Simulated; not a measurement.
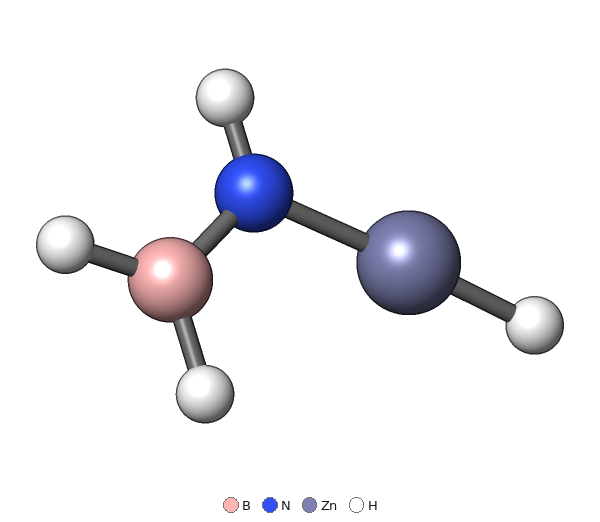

The computed structure is the end point of a PBE-D4/def2-SVP optimisation. No frequency run is at hand to confirm it as a minimum. Properties computed with RKS PBE-D4/def2-SVP.

Computed properties:

The species is BH4NZn.
- dipole moment: 2.31 D
- dispersion correction: −9.9 kJ/mol

Run time: the run behind this (7 atoms in its input) took 33 s of wall time on 2 threads of Arm Neoverse V1. The host was shared with other jobs. The program was a development build.
